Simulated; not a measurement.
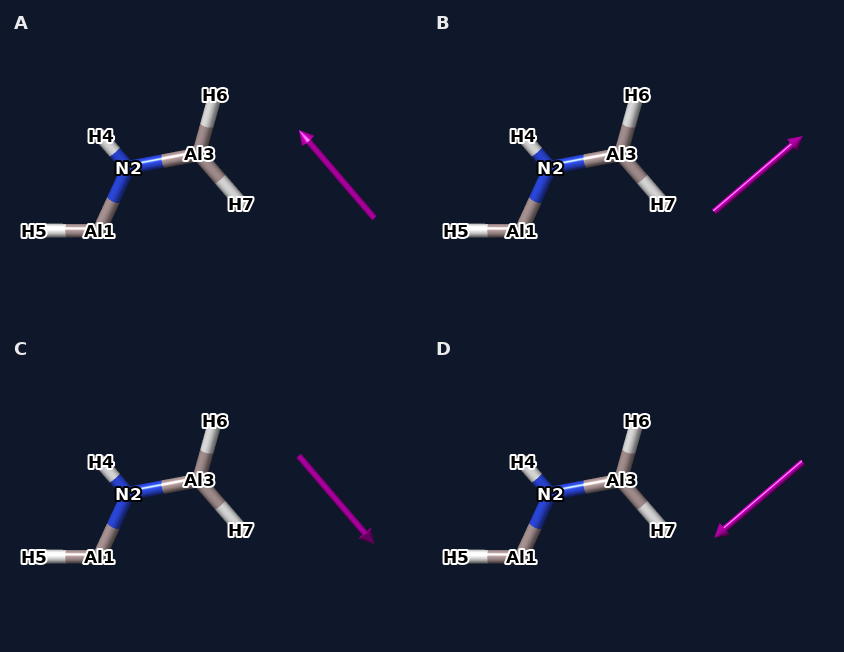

The same molecule four times, each with an arrow. The species is neutral and a spin doublet. Computed geometry: PBE-D4/def2-SVP optimisation. No frequency run is at hand to confirm it as a minimum. Level of theory: UKS PBE-D4/def2-SVP.

### Which arrow points along the dipole moment, from the negative to the positive end?

A. The dipole moment is 0.75 D; it points from the side of H7 to the side of H4 (the outermost atoms at the two ends).

The run behind this (7 atoms in its input) took 48 s on 2 threads of Arm Neoverse V1. The host was shared, so the time is rough. The program was a development build.
